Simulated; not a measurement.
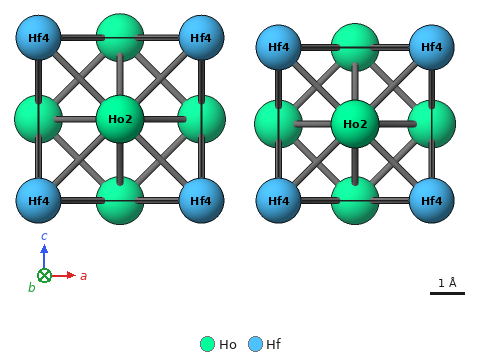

Two geometries of solid Ho3Hf (a generated structure, set up in Pm-3m) (coarse preliminary run), drawn at one scale. One is the start of a relaxation, the other its converged end. The picture is a ball-and-stick view of the cell of the calculation, seen along the b axis.

These are results of an electronic-structure code, DFT PBE, scalar-relativistic, plane waves, PAW; 4f electrons in the core of a trivalent norm-conserving potential, not measurements. Set-up: plane-wave cutoff 690 eV; k-point mesh 4 × 4 × 4; occupations gaussian; smearing width 0.1 eV; no spin polarisation; cell and atoms relaxed; force threshold 0.04 eV/Å; at most 70 steps.

Q: Which geometry has the lower energy?

A: The left one is the relaxed one. The atoms keep their places relative to the cell (all moves are under 0.005 Å). The volume changes by +20.5 %, with a = b = c 4.503 → 4.792 Å (+6.4 %). Some distances before and after: Hf–Ho 3.184 → 3.388 Å, Ho–Ho 3.184 → 3.388 Å. The space group stays Pm-3m (No. 221). After 3 accepted moves (4 points after the start) the energy has fallen by 179 meV per atom. All forces vanish by symmetry, so only the cell relaxes. Pressure: 13.84 GPa at the start and 0.18 GPa at the end. At 1 point the geometry stayed and the basis and grid were re-selected for the new cell (energy shift of 2.0 meV per atom at most each time). The run took 47 s on 1 thread of Intel(R) Xeon(R) Processor @ 2.50GHz (Skylake/Cascade Lake) (shared host), peak memory 0.46 GiB.
